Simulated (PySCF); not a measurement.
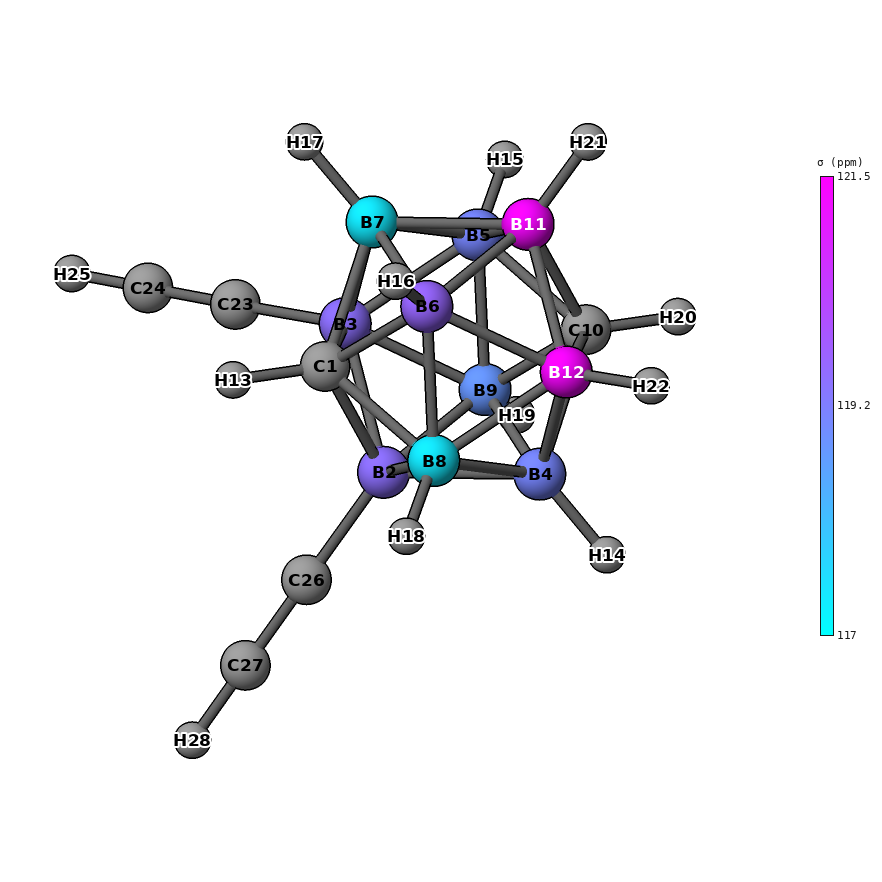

Atoms are coloured by their isotropic NMR shieldings (B only, the others grey). Computed geometry: GFN2-xTB optimisation. No frequency run is at hand to confirm it as a minimum. Method: GIAO PBE0/pcSseg-1 NMR shielding, non-relativistic, gas phase (PySCF 2.14.0).

**Which B atom is the most shielded (lowest chemical shift)?**

B11, B12 (121.4 ppm).

**Which B atom is the least shielded (highest chemical shift)?**

B7, B8 (117.4 ppm).

**How wide is the range of B shifts?**

4.0 ppm.

List the isotropic NMR shieldings of the B atoms.

```tsv
atom	σ (ppm)
B2	119.5
B3	119.5
B4	119.1
B5	119.1
B6	119.7
B7	117.4
B8	117.4
B9	118.8
B11	121.4
B12	121.4
```

The geometry is semi-empirical. Around B such bond lengths and angles can be off by a tenth of an ångström or more and by several degrees, and values that hang on the shape move with them.

The PBE0/pcSseg-1 NMR shielding run behind this (28 atoms in its input) took 74 s of wall time on one thread of Intel Xeon Platinum 8259CL, with a peak memory of 0.74 GiB. The host was shared with other jobs, which can slow a run.
